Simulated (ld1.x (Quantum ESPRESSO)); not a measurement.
# Pseudopotential generation for tellurium: TM, PBE

Do these settings give a usable potential? It is generated, then checked for transferability, scattering, ghosts and hardness.

The numbers are computed with ld1.x (Quantum ESPRESSO) 7.5 (PBE, scalar-relativistic, spin-unpolarised reference atom).

## Step 1: Starting point

The settings as typed:

| Item | Value |
| --- | --- |
| element | tellurium (Te, Z = 52) |
| type | norm-conserving Troullier–Martins (Kleinman–Bylander form) |
| frozen core | [Kr] |
| valence charge | 16 |
| reference configuration | 4d10 5s2 5p3.5 (charge +0.5) |
| partial waves | 5s (bound): rc 1.90 bohr; 5p (bound): rc 2.15 bohr; 4d (bound): rc 1.05 bohr |
| local potential | the d channel |
| core correction | not asked for |

An earlier all-electron run gives the scale for the radii.

All-electron outer shells of the reference configuration (PBE, scalar-relativistic, ld1.x):

```csv
shell,level (eV),outermost node (bohr),outermost maximum (bohr)
4s,-168.73,0.38,0.70
4p,-118.75,0.38,0.74
4d,-45.98,0.36,0.81
5s,-19.14,0.91,1.80
5p,-9.69,1.00,2.14
```

## Step 2: The generation run

The input, Te.in:

```
 &input
   title='Te', zed=52., rel=1, dft='PBE', iswitch=3,
   config='[Kr] 4d10 5s2 5p3.5',
   nld=3, rlderiv=2.35, eminld=-5.0, emaxld=5.0, deld=0.02
 /
 &inputp
   pseudotype=2, tm=.true., lloc=2,
   nlcc=.false.,
   file_pseudopw='Te.UPF', file_wfcaegen='ae.wfc', file_wfcncgen='nc.wfc', file_beta='beta', file_chi='chi'
 /
3
5S  1  0   2.00   0.00  1.90  1.90  0.0
5P  2  1   3.50   0.00  2.15  2.15  0.0
4D  3  2  10.00   0.00  1.05  1.05  0.0
 &test
   configts(1)='4d10 5s2 5p3.5'
 /
```

Run with:

```sh
$ ld1.x < Te.in > Te.out
```

Output in Te.out (without the banner and most projector matrices):

```text
     Program LD1 v.7.5
     --------------------------- All-electron run ----------------------------

     Te
     scalar relativistic calculation

     atomic number is 52.00
     dft =PBE   lsd =0 sic =0 latt =0  beta=0.20 tr2=1.0E-14
     Exchange-correlation= PBE
                           (   1   4   3   4   0   0   0)
     mesh =1245 r(mesh) =  99.36066 a.u. xmin = -7.00 dx = 0.01250
     1 Ry =  13.60569312 eV, c = 137.03599908

     n l     nl                  e(Ry)          e(Ha)          e(eV)
     1 0     1S 1( 2.00)     -2325.0328     -1162.5164    -31633.6830
     2 0     2S 1( 2.00)      -356.8142      -178.4071     -4854.7041
     2 1     2P 1( 6.00)      -320.3333      -160.1666     -4358.3565
     3 0     3S 1( 2.00)       -71.2638       -35.6319      -969.5927
     3 1     3P 1( 6.00)       -59.4065       -29.7033      -808.2669
     4 0     4S 1( 2.00)       -12.4013        -6.2006      -168.7278
     4 1     4P 1( 6.00)        -8.7278        -4.3639      -118.7479
     3 2     3D 1(10.00)       -41.4832       -20.7416      -564.4081
     4 2     4D 1(10.00)        -3.3796        -1.6898       -45.9822
     5 0     5S 1( 2.00)        -1.4066        -0.7033       -19.1379
     5 1     5P 1( 3.50)        -0.7121        -0.3560        -9.6880

     final scf error:  2.7E-15 reached in  25 iterations

     Etot =  -13588.683276 Ry,   -6794.341638 Ha, -184883.454599 eV

     Ekin =   14237.877067 Ry,    7118.938533 Ha,  193716.186095 eV
     Encl =  -32855.772411 Ry,  -16427.886206 Ha, -447025.556744 eV
     Eh   =    5379.998998 Ry,    2689.999499 Ha,   73198.615369 eV
     Exc  =    -350.786930 Ry,    -175.393465 Ha,   -4772.699319 eV

     normalization and overlap integrals

     s(1S/1S) =  1.000000  <r> =   0.0278  <r2> =    0.0010  r(max) =   0.0178
     s(2S/2S) =  1.000000  <r> =   0.1198  <r2> =    0.0169  r(max) =   0.1014
     s(2P/2P) =  1.000000  <r> =   0.1048  <r2> =    0.0134  r(max) =   0.0810
     s(3S/3S) =  1.000000  <r> =   0.3221  <r2> =    0.1186  r(max) =   0.2934
     s(3P/3P) =  1.000000  <r> =   0.3202  <r2> =    0.1189  r(max) =   0.2861
     s(4S/4S) =  1.000000  <r> =   0.7646  <r2> =    0.6607  r(max) =   0.7038
     s(4P/4P) =  1.000000  <r> =   0.8210  <r2> =    0.7687  r(max) =   0.7399
     s(3D/3D) =  1.000000  <r> =   0.2968  <r2> =    0.1043  r(max) =   0.2372
     s(4D/4D) =  1.000000  <r> =   0.9713  <r2> =    1.1091  r(max) =   0.8076
     s(5S/5S) =  1.000000  <r> =   2.0594  <r2> =    4.8042  r(max) =   1.7972
     s(5P/5P) =  1.000000  <r> =   2.5684  <r2> =    7.5796  r(max) =   2.1410

     ------------------------ End of All-electron run ------------------------

     --------------------- Generating NC pseudopotential ---------------------

      Generating local pot.: lloc=2, matching radius rcloc =   1.0500

      Wfc   5S  rcut= 1.913  Using Troullier-Martins method

      Wfc   5P  rcut= 2.168  Using Troullier-Martins method

     ------------------- End of pseudopotential generation -------------------

     [... the all-electron block is printed once more ...]


     Computing logarithmic derivative in   2.35144
     Computing logarithmic derivative in   2.35144
     Computing the partial wave expansion
     R is outside the sphere for l=    0 j= 0.00
     R is outside the sphere for l=    1 j= 0.00
       no projector for channel:   2

     ---------------------- Testing the pseudopotential ----------------------

     Te
     scalar relativistic calculation

     atomic number is 52.00   valence charge is 16.00
     dft =PBE   lsd =0 sic =0 latt =0  beta=0.20 tr2=1.0E-14
     mesh =1245 r(mesh) =  99.36066 xmin = -7.00 dx = 0.01250

     n l     nl             e AE (Ry)        e PS (Ry)    De AE-PS (Ry)
     3 2     4D   1(10.00)       -3.37963       -3.37968        0.00005
     1 0     5S   1( 2.00)       -1.40661       -1.40661        0.00001
     2 1     5P   1( 3.50)       -0.71205       -0.71206        0.00000

     eps = 3.1E-15  iter = 37

     Etot =  -13588.683276 Ry,   -6794.341638 Ha, -184883.454599 eV
     Etotps =  -188.349447 Ry,     -94.174723 Ha,   -2562.624774 eV

     Ekin =     129.279492 Ry,      64.639746 Ha,    1758.937096 eV
     Encl =    -457.888875 Ry,    -228.944437 Ha,   -6229.895513 eV
     Ehrt =     155.140705 Ry,      77.570352 Ha,    2110.796819 eV
     Ecxc =     -19.615833 Ry,      -9.807917 Ha,    -266.887008 eV
     Epseu=       4.735064 Ry,       2.367532 Ha,      64.423833 eV

     ---------------------- End of pseudopotential test ----------------------
```

It took 2 s on 1 thread of Intel Xeon 6975P-C, shared host. This counts the later configuration tests of the new file too.

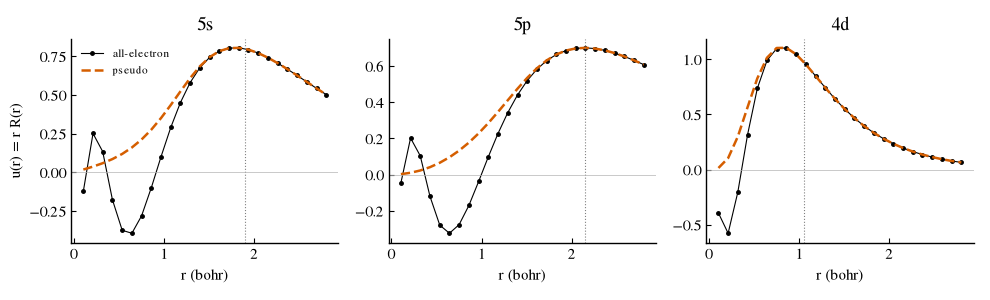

Bound waves of the atom and their pseudo partners (5s, 5p, 4d), with the matching radii dotted. The curves join 26 sampled radii, too few to resolve the innermost nodes.

## Step 3: Transferability test

The input, Te.test.in:

```
 &input
   title='Te', zed=52., rel=1, dft='PBE', iswitch=2,
   config='[Kr] 4d10 5s2 5p3.5'
 /
 &test
   file_pseudo='Te.UPF', nconf=8,
   configts(1)='4d10 5s2 5p3.5',
   configts(2)='4d10 5s2 5p4',
   configts(3)='4d10 5s2 5p3',
   configts(4)='4d10 5s2 5p2',
   configts(5)='4d10 5s0 5p6',
   configts(6)='4d10 5s2 5p4.3',
   configts(7)='4d9 5s2 5p4',
   configts(8)='4d9 5s2 5p5'
 /
```

Run with:

```sh
$ ld1.x < Te.test.in > Te.test.out
```

Te.test.out, the pseudopotential blocks:

```text
     ---------------------- Testing the pseudopotential ----------------------

     Te
     scalar relativistic calculation

     atomic number is 52.00   valence charge is 16.00
     dft =PBE   lsd =0 sic =0 latt =0  beta=0.20 tr2=1.0E-14
     mesh =1245 r(mesh) =  99.36066 xmin = -7.00 dx = 0.01250

     n l     nl             e AE (Ry)        e PS (Ry)    De AE-PS (Ry)
     3 2     4D   1(10.00)       -3.37963       -3.37968        0.00005
     1 0     5S   1( 2.00)       -1.40661       -1.40661        0.00001
     2 1     5P   1( 3.50)       -0.71205       -0.71206        0.00000

     eps = 3.4E-15  iter = 37

     Etot =  -13588.683276 Ry,   -6794.341638 Ha, -184883.454598 eV
     Etotps =  -188.349447 Ry,     -94.174723 Ha,   -2562.624775 eV

     Ekin =     129.279492 Ry,      64.639746 Ha,    1758.937095 eV
     Encl =    -457.888875 Ry,    -228.944437 Ha,   -6229.895513 eV
     Ehrt =     155.140705 Ry,      77.570352 Ha,    2110.796819 eV
     Ecxc =     -19.615833 Ry,      -9.807917 Ha,    -266.887008 eV
     Epseu=       4.735064 Ry,       2.367532 Ha,      64.423833 eV

     ---------------------- End of pseudopotential test ----------------------

     ---------------------- Testing the pseudopotential ----------------------

     Te
     [...]
     n l     nl             e AE (Ry)        e PS (Ry)    De AE-PS (Ry)
     3 2     4D   1(10.00)       -3.06146       -3.06320        0.00175
     1 0     5S   1( 2.00)       -1.11044       -1.11064        0.00020
     2 1     5P   1( 4.00)       -0.43754       -0.43762        0.00007

     eps = 8.3E-15  iter = 39

     Etot =  -13588.969734 Ry,   -6794.484867 Ha, -184887.352059 eV
     Etotps =  -188.635998 Ry,     -94.317999 Ha,   -2566.523494 eV
     dEtot_ae =      -0.286458 Ry
     dEtot_ps =      -0.286551 Ry,   Delta E=       0.000093 Ry

     [...]
     ---------------------- End of pseudopotential test ----------------------

     ---------------------- Testing the pseudopotential ----------------------

     Te
     [...]
     n l     nl             e AE (Ry)        e PS (Ry)    De AE-PS (Ry)
     3 2     4D   1(10.00)       -3.72467       -3.72232       -0.00236
     1 0     5S   1( 2.00)       -1.72300       -1.72271       -0.00029
     2 1     5P   1( 3.00)       -1.00564       -1.00551       -0.00014

     eps = 3.7E-15  iter = 32

     Etot =  -13588.254684 Ry,   -6794.127342 Ha, -184877.623306 eV
     Etotps =  -187.920779 Ry,     -93.960390 Ha,   -2556.792457 eV
     dEtot_ae =       0.428592 Ry
     dEtot_ps =       0.428667 Ry,   Delta E=      -0.000075 Ry

     [...]
     ---------------------- End of pseudopotential test ----------------------

     ---------------------- Testing the pseudopotential ----------------------

     Te
     [...]
     n l     nl             e AE (Ry)        e PS (Ry)    De AE-PS (Ry)
     3 2     4D   1(10.00)       -4.48250       -4.47307       -0.00943  !
     1 0     5S   1( 2.00)       -2.40445       -2.40317       -0.00128
     2 1     5P   1( 2.00)       -1.63930       -1.63857       -0.00073

     eps = 5.6E-15  iter = 27

     Etot =  -13586.937253 Ry,   -6793.468626 Ha, -184859.698744 eV
     Etotps =  -186.603394 Ry,     -93.301697 Ha,   -2538.868516 eV
     dEtot_ae =       1.746023 Ry
     dEtot_ps =       1.746053 Ry,   Delta E=      -0.000030 Ry

     [...]
     ---------------------- End of pseudopotential test ----------------------

     ---------------------- Testing the pseudopotential ----------------------

     Te
     [...]
     n l     nl             e AE (Ry)        e PS (Ry)    De AE-PS (Ry)
     3 2     4D   1(10.00)       -3.25492       -3.26134        0.00642  !
     1 0     5S   1( 0.00)       -1.21726       -1.21746        0.00020
     2 1     5P   1( 6.00)       -0.51619       -0.51589       -0.00030

     eps = 7.3E-15  iter = 19

     Etot =  -13587.595200 Ry,   -6793.797600 Ha, -184868.650577 eV
     Etotps =  -187.260812 Ry,     -93.630406 Ha,   -2547.813144 eV
     dEtot_ae =       1.088075 Ry
     dEtot_ps =       1.088635 Ry,   Delta E=      -0.000559 Ry

     [...]
     ---------------------- End of pseudopotential test ----------------------

     ---------------------- Testing the pseudopotential ----------------------

     Te
     [...]
     n l     nl             e AE (Ry)        e PS (Ry)    De AE-PS (Ry)
     3 2     4D   1(10.00)       -2.88558       -2.88802        0.00244
     1 0     5S   1( 2.00)       -0.94445       -0.94472        0.00027
     2 1     5P   1( 4.30)       -0.28375       -0.28384        0.00009

     eps = 3.7E-15  iter = 39

     Etot =  -13589.077670 Ry,   -6794.538835 Ha, -184888.820609 eV
     Etotps =  -188.743991 Ry,     -94.371995 Ha,   -2567.992818 eV
     dEtot_ae =      -0.394395 Ry
     dEtot_ps =      -0.394544 Ry,   Delta E=       0.000149 Ry

     [...]
     ---------------------- End of pseudopotential test ----------------------

     ---------------------- Testing the pseudopotential ----------------------

     Te
     [...]
     n l     nl             e AE (Ry)        e PS (Ry)    De AE-PS (Ry)
     3 2     4D   1( 9.00)       -4.20658       -4.24447        0.03789  !
     1 0     5S   1( 2.00)       -1.88482       -1.88247       -0.00235
     2 1     5P   1( 4.00)       -1.11336       -1.10737       -0.00599  !

     eps = 8.4E-15  iter = 29

     Etot =  -13585.349634 Ry,   -6792.674817 Ha, -184838.098092 eV
     Etotps =  -184.994900 Ry,     -92.497450 Ha,   -2516.983839 eV
     dEtot_ae =       3.333642 Ry
     dEtot_ps =       3.354547 Ry,   Delta E=      -0.020905 Ry

     [...]
     ---------------------- End of pseudopotential test ----------------------

     ---------------------- Testing the pseudopotential ----------------------

     Te
     [...]
     n l     nl             e AE (Ry)        e PS (Ry)    De AE-PS (Ry)
     3 2     4D   1( 9.00)       -3.51714       -3.56305        0.04591  !
     1 0     5S   1( 2.00)       -1.24575       -1.24612        0.00037
     2 1     5P   1( 5.00)       -0.51555       -0.51238       -0.00317

     eps = 2.7E-15  iter = 26

     Etot =  -13586.157940 Ry,   -6793.078970 Ha, -184849.095647 eV
     Etotps =  -185.798871 Ry,     -92.899436 Ha,   -2527.922424 eV
     dEtot_ae =       2.525336 Ry
     dEtot_ps =       2.550576 Ry,   Delta E=      -0.025239 Ry

     [...]
     ---------------------- End of pseudopotential test ----------------------
```

The tests as a table, with energies relative to 4d10 5s2 5p3.5.

```tsv
valence configuration	charge	ΔE all-electron (eV)	error AE − PS (meV)
4d10 5s2 5p4	0	-3.897	+1.3
4d10 5s2 5p3	+1	5.831	-1.0
4d10 5s2 5p2	+2	23.756	-0.4
4d10 5s0 5p6	0	14.804	-7.6
4d10 5s2 5p4.3	-0.3	-5.366	+2.0
4d9 5s2 5p4	+1	45.357	-284
4d9 5s2 5p5	0	34.359	-343
```

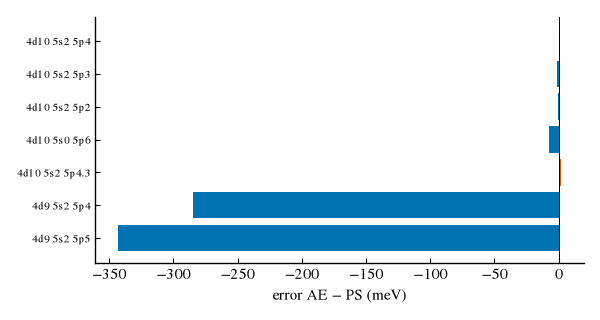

Error of the potential in each test configuration.

## Step 4: Logarithmic derivatives

Taken from the files of the generation run. The phase is arctan(r·u′/u) with u = r·R, unwrapped, with energies in Ry. A pole is an energy at which the radial function vanishes at the test radius. The pseudo phase is shifted by a multiple of π to meet the all-electron one at the reference energy. Levels narrower than the energy grid can be missing from the poles. The last column is the largest difference on the grid between −1 and +1 Ry.

```tsv
channel	radius (bohr)	reference (Ry)	poles AE	poles PS	window around the reference with phases within 0.05 rad (Ry)	largest difference near zero (rad)
s	2.35	-1.41	0.27	0.21	below 1.9	0.017
p	2.35	-0.71	1.79	1.71	below 3.9	0.005
d	2.35	-3.38	-3.31, 4.45	-3.31, 4.43	the whole range	0.005
```

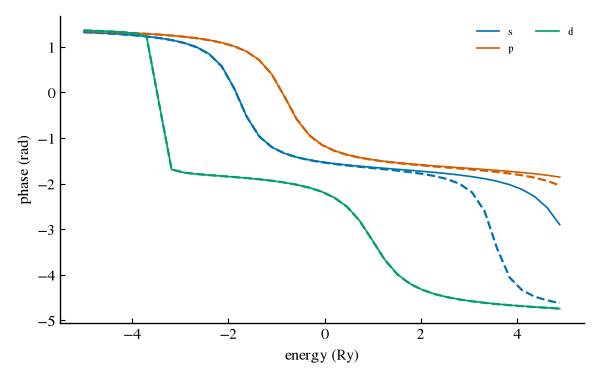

All-electron (solid) and pseudo (dashed) phases against energy.

## Step 5: Plane-wave convergence, by spherical Bessel functions

A separate test, outside the generator: the pseudo-atom's Hamiltonian at the reference potential is diagonalised in spherical Bessel functions j_l(qr) that vanish at 20 bohr, with q² up to the cutoff.

All-electron valence levels (Ry): 5s -1.4066, 5p -0.7120, 4d -3.3796. The lowest levels of each channel (Ry) by cutoff; the last column sums, over occupied levels, occupation times the distance from the level at 400 Ry. A positive value at high cutoff is not a bound level.

```
cutoff (Ry)      s #1     s #2     p #1     p #2     d #1    f #1  Σ f·Δε (mRy)
          8   -2.2678  -1.3033  -0.7037  -0.0884  -0.3954  0.0339       30079.2
         21  -12.7487  -1.3991  -0.7141  -0.1972  -1.5479  0.0338       18340.0
         45  -17.5885  -1.4063  -5.6892  -0.7120  -2.9265  0.0338        4532.5
         80  -18.0142  -1.4066  -6.6440  -0.7120  -3.3511  0.0338         285.7
        120  -18.0199  -1.4066  -6.6852  -0.7121  -3.3793  0.0338           3.8
        140  -18.0209  -1.4066  -6.6853  -0.7121  -3.3795  0.0338           1.7
        200  -18.0221  -1.4066  -6.6861  -0.7121  -3.3796  0.0338           0.4
        260  -18.0222  -1.4066  -6.6863  -0.7121  -3.3797  0.0338           0.0
        400  -18.0222  -1.4066  -6.6863  -0.7121  -3.3797  0.0338           0.0
```

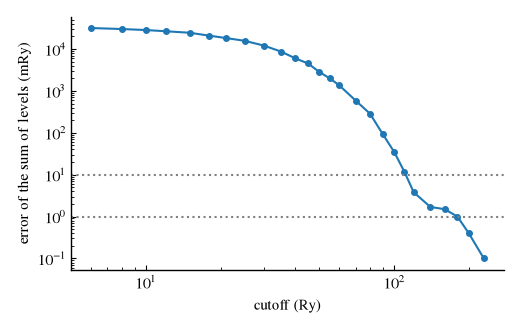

Occupation-weighted error of the valence levels against the cutoff; the dotted lines mark 10 and 1 mRy.

The sum stays within 10 mRy from 120 Ry and within 1 mRy from 200 Ry. The sum leaves out empty levels, which can need more. Ghost test: ghost states, bound below the all-electron valence or empty levels of the same l: s at -245.2 eV, p at -91.0 eV.

## Step 6: Results

```
                                                quantity                            value
               cutoffs for 10 and 1 mRy, occupied levels                120 Ry and 200 Ry
                                            bound ghosts  s at -245.20 eV, p at -90.97 eV
                            largest test error (AE − PS)        -343 meV, for 4d9 5s2 5p5
largest phase difference near zero energy, channels read                        0.017 rad
```

In words: A bound ghost (s, p) makes it unfit for use: electrons can fall into a state that the atom doesn't have. The worst unpolarised test, 4d9 5s2 5p5, is off by 343 meV on 34.4 eV; by total energies transferability rates as poor. By its cutoff, 120 Ry for the looser tolerance, it is hard. The slowest occupied level is 4d: taken alone it needs 120 Ry to come within 1 mRy, against 35 Ry for 5s. Near zero energy the phases of the channels with partial waves agree within 0.017 rad.
